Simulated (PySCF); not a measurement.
# H2ORu (triplet): changing the method, part 3 of 3

PySCF 2.14.0; each run moves one setting of the base script, with the edits that it forces. The steps go on from the part before.

### 4 MP2

Variant 2 changes step after the SCF: optimize → mp2; frozen orbitals: none → 1.

Input file input.py:

```python
from pyscf import gto, scf, mp

mol = gto.M(
    atom='Ru 0.0899 0.1558 -0.1198; O -0.6382 -1.1053 0.6737; H 1.4336 0.3769 0.6576; H -0.3903 1.43 0.6576',
    basis='def2-svp',
    ecp={'Ru': 'def2-svp'},
    charge=0,
    spin=2,
    symmetry=True,
    verbose=4,
)
mf = scf.UHF(mol)
mf.level_shift = 0.3
mf.kernel()
mp.MP2(mf, frozen=1).kernel()
mf.dip_moment()
print('orbital energies (hartree):', [e[max(0, n-3):n+3].round(4) for e, n in zip(mf.mo_energy, mol.nelec)])
```

Run with:

```sh
$ OMP_NUM_THREADS=1 python input.py
```

Standard output:

```text
[... 44 set-up lines left out, the same as in an earlier log ...]
init E= -159.967207468994
[... the frontier-level lines of each cycle are left out ...]

cycle= 1 E= -169.662571695731  delta_E= -9.7  |g|=  0.7  |ddm|= 1.94
cycle= 2 E= -169.84574864399  delta_E= -0.183  |g|= 0.364  |ddm|= 0.671
cycle= 3 E= -169.904277272918  delta_E= -0.0585  |g|= 0.11  |ddm|= 0.357
cycle= 4 E= -169.918881705338  delta_E= -0.0146  |g|= 0.0799  |ddm|= 0.159
cycle= 5 E= -169.926605249392  delta_E= -0.00772  |g|= 0.0426  |ddm|= 0.109
cycle= 6 E= -169.931332008664  delta_E= -0.00473  |g|= 0.0245  |ddm|= 0.108
cycle= 7 E= -169.933219539497  delta_E= -0.00189  |g|= 0.0169  |ddm|= 0.0619
cycle= 8 E= -169.934436105375  delta_E= -0.00122  |g|= 0.0117  |ddm|= 0.0553
cycle= 9 E= -169.935160079732  delta_E= -0.000724  |g|= 0.00844  |ddm|= 0.0478
cycle= 10 E= -169.935600084839  delta_E= -0.00044  |g|= 0.00604  |ddm|= 0.0424
[... 14 lines of further cycles left out ...]
cycle= 25 E= -169.936071022126  delta_E= -8.7e-08  |g|= 0.000107  |ddm|= 0.000439
cycle= 26 E= -169.936071150597  delta_E= -1.28e-07  |g|= 9.45e-05  |ddm|= 0.000807
cycle= 27 E= -169.93607119126  delta_E= -4.07e-08  |g|= 7.88e-05  |ddm|= 0.000325
cycle= 28 E= -169.936071288165  delta_E= -9.69e-08  |g|= 8.4e-05  |ddm|= 0.000913
cycle= 29 E= -169.93607132779  delta_E= -3.96e-08  |g|= 6.18e-05  |ddm|= 0.000506
cycle= 30 E= -169.936071361039  delta_E= -3.32e-08  |g|= 5.5e-05  |ddm|= 0.000537
cycle= 31 E= -169.936071377554  delta_E= -1.65e-08  |g|= 3.83e-05  |ddm|= 0.000343
cycle= 32 E= -169.936071386608  delta_E= -9.05e-09  |g|= 3.03e-05  |ddm|= 0.000266
cycle= 33 E= -169.936071392891  delta_E= -6.28e-09  |g|= 2.79e-05  |ddm|= 0.000282
cycle= 34 E= -169.936071393694  delta_E= -8.04e-10  |g|= 1.53e-05  |ddm|= 6.86e-05
Extra cycle  E= -169.9360713942  delta_E= -5.06e-10  |g|= 1.17e-05  |ddm|= 2.68e-05
converged SCF energy = -169.9360713942  <S^2> = 2.1106754  2S+1 = 3.0728979

******** <class 'pyscf.mp.ump2.UMP2'> ********
nocc = (np.int64(13), np.int64(11)), nmo = (54, 54)
frozen orbitals 1
E(UMP2) = -170.569954632358  E_corr = -0.633883238158482
E(SCS-UMP2) = -170.519876254457  E_corr = -0.583804860256808
E_corr(same-spin) = -0.204063491000043
E_corr(oppo-spin) = -0.429819747158439
Dipole moment(X, Y, Z, Debye):  1.10377,  1.91219, -4.04032
orbital energies (hartree): [array([-0.4669, -0.4364, -0.4194,  0.0179,  0.0415,  0.0484]), array([-0.4422, -0.442 , -0.439 ,  0.0129,  0.0481,  0.0558])]
```

Run time: 2.5 s. Hardware: 1 thread of Arm Neoverse N1, shared host.

Outcome: E(SCF) = -169.936071 Eh (no change), E(MP2) − E(SCF) = -0.63388 Eh, ⟨S²⟩ = 2.111, μ = 4.60 D (of the SCF density).

### 5 Population analysis

Variant 3 changes step after the SCF: optimize → analyze.

Input file input.py:

```python
from pyscf import gto, scf

mol = gto.M(
    atom='Ru 0.0899 0.1558 -0.1198; O -0.6382 -1.1053 0.6737; H 1.4336 0.3769 0.6576; H -0.3903 1.43 0.6576',
    basis='def2-svp',
    ecp={'Ru': 'def2-svp'},
    charge=0,
    spin=2,
    symmetry=True,
    verbose=4,
)
mf = scf.UHF(mol)
mf.level_shift = 0.3
mf.kernel()
mf.mulliken_pop()
mf.dip_moment()
print('orbital energies (hartree):', [e[max(0, n-3):n+3].round(4) for e, n in zip(mf.mo_energy, mol.nelec)])
```

Run with:

```sh
$ OMP_NUM_THREADS=1 python input.py
```

Standard output:

```text
[... 44 set-up lines left out, the same as in an earlier log ...]
init E= -159.967207468994
[... the frontier-level lines of each cycle are left out ...]

cycle= 1 E= -169.662571695731  delta_E= -9.7  |g|=  0.7  |ddm|= 1.94
cycle= 2 E= -169.84574864399  delta_E= -0.183  |g|= 0.364  |ddm|= 0.671
cycle= 3 E= -169.904277272918  delta_E= -0.0585  |g|= 0.11  |ddm|= 0.357
cycle= 4 E= -169.918881705338  delta_E= -0.0146  |g|= 0.0799  |ddm|= 0.159
cycle= 5 E= -169.926605249392  delta_E= -0.00772  |g|= 0.0426  |ddm|= 0.109
cycle= 6 E= -169.931332008664  delta_E= -0.00473  |g|= 0.0245  |ddm|= 0.108
cycle= 7 E= -169.933219539497  delta_E= -0.00189  |g|= 0.0169  |ddm|= 0.0619
cycle= 8 E= -169.934436105375  delta_E= -0.00122  |g|= 0.0117  |ddm|= 0.0553
cycle= 9 E= -169.935160079732  delta_E= -0.000724  |g|= 0.00844  |ddm|= 0.0478
cycle= 10 E= -169.935600084839  delta_E= -0.00044  |g|= 0.00604  |ddm|= 0.0424
[... 14 lines of further cycles left out ...]
cycle= 25 E= -169.936071022126  delta_E= -8.7e-08  |g|= 0.000107  |ddm|= 0.000439
cycle= 26 E= -169.936071150597  delta_E= -1.28e-07  |g|= 9.45e-05  |ddm|= 0.000807
cycle= 27 E= -169.93607119126  delta_E= -4.07e-08  |g|= 7.88e-05  |ddm|= 0.000325
cycle= 28 E= -169.936071288165  delta_E= -9.69e-08  |g|= 8.4e-05  |ddm|= 0.000913
cycle= 29 E= -169.93607132779  delta_E= -3.96e-08  |g|= 6.18e-05  |ddm|= 0.000506
cycle= 30 E= -169.936071361039  delta_E= -3.32e-08  |g|= 5.5e-05  |ddm|= 0.000537
cycle= 31 E= -169.936071377554  delta_E= -1.65e-08  |g|= 3.83e-05  |ddm|= 0.000343
cycle= 32 E= -169.936071386608  delta_E= -9.05e-09  |g|= 3.03e-05  |ddm|= 0.000266
cycle= 33 E= -169.936071392891  delta_E= -6.28e-09  |g|= 2.79e-05  |ddm|= 0.000282
cycle= 34 E= -169.936071393694  delta_E= -8.04e-10  |g|= 1.53e-05  |ddm|= 6.86e-05
Extra cycle  E= -169.9360713942  delta_E= -5.06e-10  |g|= 1.17e-05  |ddm|= 2.68e-05
converged SCF energy = -169.9360713942  <S^2> = 2.1106754  2S+1 = 3.0728979
 ** Mulliken pop       alpha | beta **
pop of  0 Ru 4s       -0.17972 | -0.17772
pop of  0 Ru 5s        0.82673 | 0.82880
pop of  0 Ru 6s        0.36724 | 0.35812
pop of  0 Ru 7s        0.24964 | 0.14606
pop of  0 Ru 8s        0.04649 | 0.02137
pop of  0 Ru 4px       0.98765 | 0.98941
pop of  0 Ru 4py       0.98896 | 0.98833
pop of  0 Ru 4pz       0.98575 | 0.99140
pop of  0 Ru 5px       0.06951 | 0.06494
pop of  0 Ru 5py       0.05439 | 0.05242
pop of  0 Ru 5pz       0.04274 | 0.03511
pop of  0 Ru 6px       0.02955 | 0.02773
pop of  0 Ru 6py       0.02654 | 0.02484
pop of  0 Ru 6pz       0.01675 | 0.01528
pop of  0 Ru 4dxy      0.71393 | 0.45935
pop of  0 Ru 4dyz      0.61603 | 0.36770
pop of  0 Ru 4dz^2     0.87386 | 0.54070
pop of  0 Ru 4dxz      0.74817 | 0.24042
pop of  0 Ru 4dx2-y2    0.65906 | 0.39035
pop of  0 Ru 5dxy      0.07999 | 0.08367
pop of  0 Ru 5dyz      0.06356 | 0.06555
pop of  0 Ru 5dz^2     0.09968 | 0.10825
pop of  0 Ru 5dxz      0.08110 | 0.06117
pop of  0 Ru 5dx2-y2    0.09040 | 0.09945
pop of  0 Ru 4f-3      0.00155 | 0.00172
pop of  0 Ru 4f-2      0.00258 | 0.00247
pop of  0 Ru 4f-1      0.00151 | 0.00154
pop of  0 Ru 4f+0      0.00171 | 0.00155
pop of  0 Ru 4f+1      0.00054 | 0.00061
pop of  0 Ru 4f+2      0.00200 | 0.00215
pop of  0 Ru 4f+3      0.00264 | 0.00246
pop of  1 O 1s        0.99578 | 0.99582
pop of  1 O 2s        0.57433 | 0.53578
pop of  1 O 3s        0.41327 | 0.42527
pop of  1 O 2px       0.53683 | 0.36594
pop of  1 O 2py       0.47188 | 0.40135
pop of  1 O 2pz       0.57065 | 0.34915
pop of  1 O 3px       0.34602 | 0.30625
pop of  1 O 3py       0.29826 | 0.29322
pop of  1 O 3pz       0.35507 | 0.29008
pop of  1 O 3dxy      0.00173 | 0.00202
pop of  1 O 3dyz      0.00175 | 0.00217
pop of  1 O 3dz^2     0.00100 | 0.00174
pop of  1 O 3dxz      0.00086 | 0.00120
pop of  1 O 3dx2-y2    0.00134 | 0.00204
pop of  2 H 1s        0.29162 | 0.39511
pop of  2 H 2s        0.13900 | 0.21376
pop of  2 H 2px       0.00484 | 0.00373
pop of  2 H 2py       0.00156 | 0.00097
pop of  2 H 2pz       0.00333 | 0.00281
pop of  3 H 1s        0.29164 | 0.39512
pop of  3 H 2s        0.13900 | 0.21374
pop of  3 H 2px       0.00210 | 0.00183
pop of  3 H 2py       0.00429 | 0.00287
pop of  3 H 2pz       0.00333 | 0.00281
In total            14.00000 | 12.00000
 ** Mulliken atomic charges   ( Nelec_alpha | Nelec_beta ) **
charge of  0Ru =      0.65428  (     8.55052      6.79520 )
charge of  1O =     -0.54081  (     4.56877      3.97205 )
charge of  2H =     -0.05673  (     0.44035      0.61638 )
charge of  3H =     -0.05673  (     0.44037      0.61637 )
Dipole moment(X, Y, Z, Debye):  1.10377,  1.91219, -4.04032
orbital energies (hartree): [array([-0.4669, -0.4364, -0.4194,  0.0179,  0.0415,  0.0484]), array([-0.4422, -0.442 , -0.439 ,  0.0129,  0.0481,  0.0558])]
```

It took 2 s on 1 thread of Arm Neoverse N1, shared host.

Result: E(SCF) = -169.936071 Eh (no change), ⟨S²⟩ = 2.111, μ = 4.60 D.

### 6 Side by side

The summary covers parts 1 to 3.

```tsv
run	E(SCF) (hartree)	from base (eV)	cycles	gap, α spin (eV)	SCF dipole (D)	after the SCF
base	-169.936071	0	34	11.90	n/a	-0.033 eV
CASCI (ROHF)	-169.922671	+0.3647	20	n/a	4.72	CASCI correlation -0.103 eV
MP2	-169.936071	0.0000	34	11.90	4.60	MP2 correlation -17.249 eV, core frozen
population analysis	-169.936071	0.0000	34	11.90	4.60	n/a
```

SCF columns refer to the geometry typed in the script.

Wall time on 1 thread of Arm Neoverse N1, shared host, start-up included: base 18 s; CASCI (ROHF) 2.4 s; MP2 2.5 s; population analysis 2 s.

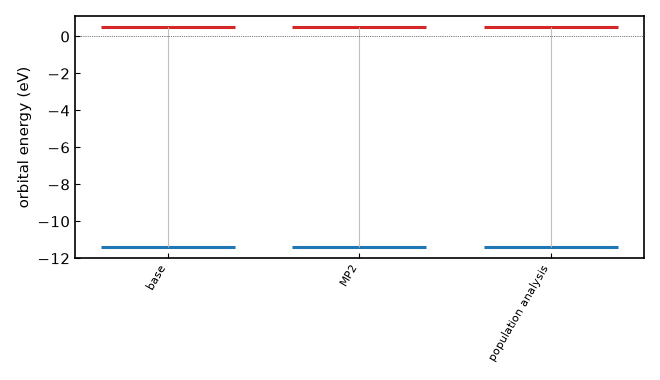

Frontier levels by run: filled blue, empty red. Open-shell runs show the α spin alone.

**Reading.** Total energies from different bases, Hamiltonians or methods carry different errors, so properties are taken as differences within one set-up.
